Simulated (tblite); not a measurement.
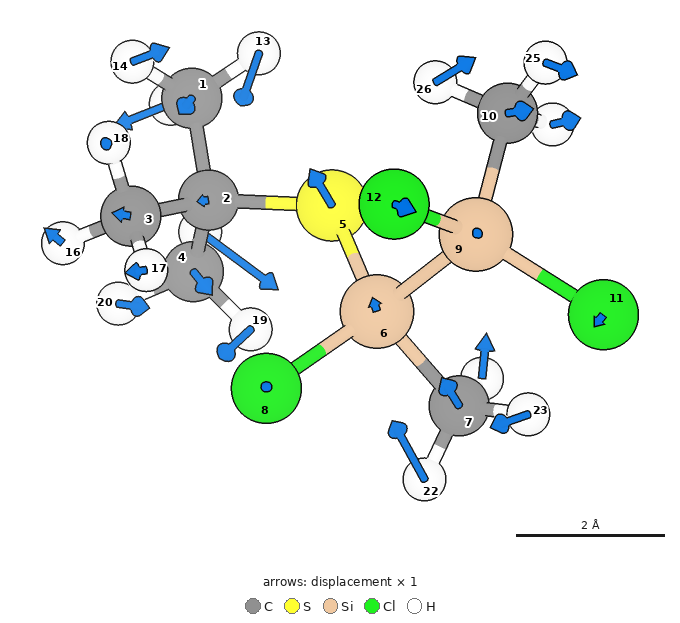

A relaxation of C$_{6}$H$_{15}$Cl$_{3}$SSi$_{2}$. The starting structure is drawn; blue arrows show the displacements, at their true length. The two geometries are superimposed by the best rigid fit.

The picture is a ball-and-stick view, seen at a tilt.

These are results of GFN2-xTB geometry optimisation, gas phase in tblite, not measurements. 

What did the optimiser do to the structure, and how much energy did it gain?

Answer. Over 142 geometry steps the energy falls by 36.0 kcal/mol. The largest move after the best rigid fit is that of an H atom, 1.51 Å. Largest moves by element: H 1.51 Å, S 0.74 Å, C 0.64 Å, Cl 0.40 Å, Si 0.21 Å. Among the contacts that change: C–S 1.762 → 1.871 Å, S–Si 2.078 → 2.162 Å, Si–Si 2.257 → 2.328 Å, Cl–Si 2.081 → 2.030 Å. Bond angles that change, for instance: C–S–Si 120.8° → 110.4°, C–C–S 116.8° → 108.6°, Si–Si–C 105.5° → 112.5°. Among other motions, groups turn about C–C by about 60°, C–C by about 50°, C–S by about 40°. Cost: 5.7 s on 2 threads of Intel(R) Xeon(R) Platinum 8488C, with other jobs on the host.
